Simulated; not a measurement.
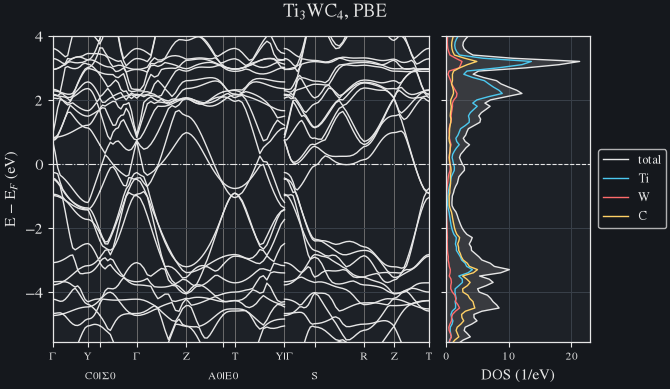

Band structure and density of states. Energies are counted from the Fermi level. The partial curves are projected on Löwdin-orthogonalised atomic shells.

The input:

```
crystal:
  lattice:
    - [3.0739478378, -4.3260620186, 0.0]
    - [3.0739478378, 4.3260620186, 0.0]
    - [0.0, 0.0, 3.0645845385]
  atoms:
    - { symbol: Ti, position: [0.0, 0.5, 0.5] }
    - { symbol: Ti, position: [0.5, 0.0, 0.5] }
    - { symbol: Ti, position: [0.5, 0.5, 0.0] }
    - { symbol: W, position: [0.0, 0.0, 0.0] }
    - { symbol: C, position: [0.7508939295, 0.2491060705, 0.0] }
    - { symbol: C, position: [0.7506472598, 0.7506472598, 0.5] }
    - { symbol: C, position: [0.2493527402, 0.2493527402, 0.5] }
    - { symbol: C, position: [0.2491060705, 0.7508939295, 0.0] }
basis:
  ecutwfc: 420
kpoints:
  mp_grid: { grid: [8, 8, 12] }
  band_path:
    path:
      - [[0.0, 0.0, 0.0], [-0.5, 0.5, 0.0], [-0.37622562, 0.62377438, 0.0]]
      - [[0.37622562, 0.37622562, 0.0], [0.0, 0.0, 0.0], [0.0, 0.0, 0.5], [0.37622562, 0.37622562, 0.5]]
      - [[-0.37622562, 0.62377438, 0.5], [-0.5, 0.5, 0.5], [-0.5, 0.5, 0.0]]
      - [[0.0, 0.0, 0.0], [0.0, 0.5, 0.0], [0.0, 0.5, 0.5], [0.0, 0.0, 0.5], [-0.5, 0.5, 0.5]]
    npoints: 14
hamiltonian:
  xc: pbe
scf:
  occupations: { method: gaussian, width: 0.1 }
  n_extra_bands: 20
output:
  forces: true
  stress: true
  eigenvalues: true
  populations: true
  dos: { projected: true, de: 0.02, nscf_kmesh: { grid: [10, 10, 15] } }
  bader: true
  write_density: true
  write_potential: true
  elf: true
  volumetric_format: npy
```

Command:
```bash
dft run input.yaml --threads 1 --pin off --max-ram 2560MiB --backend cpu --events-out ev --progress --plain --runs-dir out
```

Q: Metal, semiconductor or insulator?

A: A metal: 2 bands cross the Fermi level along this path.

Q: Which states dominate at the Fermi level?

A: By projected weight, the states within 0.3 eV of the Fermi level are Ti (45 %), C (30 %) and W (25 %).

The structure is an invented one, so it need not be a known or stable phase. Spin-orbit coupling is left out, which matters for W.

Cost: the PBE single point behind this (8 atoms in its input) took 4.3 min on one thread of AMD EPYC (Zen 3), with a peak memory of 0.93 GiB. The host was shared, and the program was a development build.
